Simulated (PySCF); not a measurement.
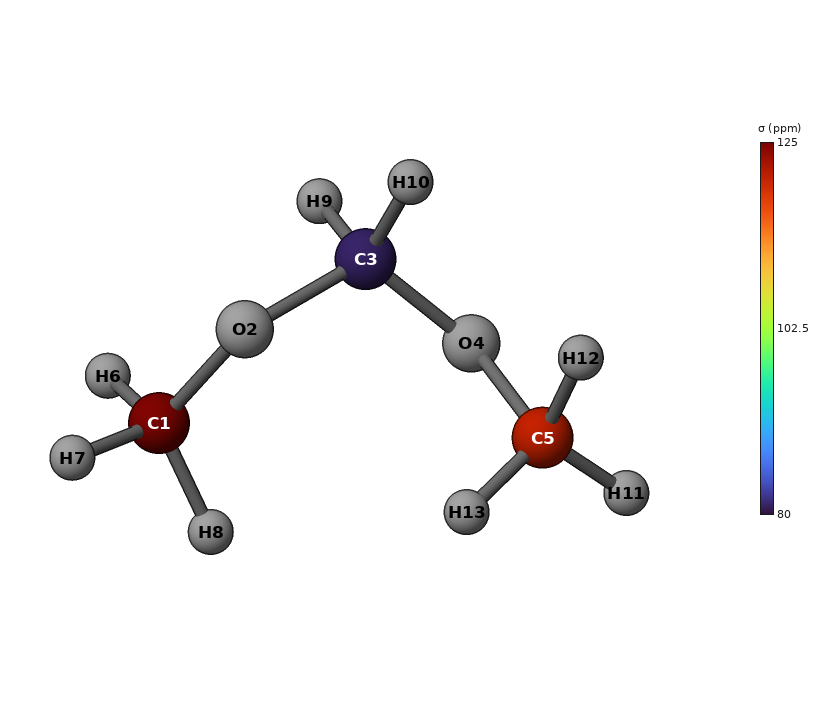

Atoms are coloured by their isotropic NMR shieldings (C only, the others grey). Geometry: a distorted geometry made from a computed GFN2-xTB structure, not a minimum. Properties computed with GIAO PBE0/pcSseg-1 NMR shielding, non-relativistic, gas phase (PySCF 2.14.0).

Give the isotropic NMR shieldings of the C atoms atom by atom.

```json
{"atom": "C1", "σ (ppm)": "124.8"}
{"atom": "C3", "σ (ppm)": "81.2"}
{"atom": "C5", "σ (ppm)": "120.9"}
```

Cost: the PBE0/pcSseg-1 NMR shielding run behind this (13 atoms in its input) took 6.9 s (wall time) on one thread (processor not recorded).
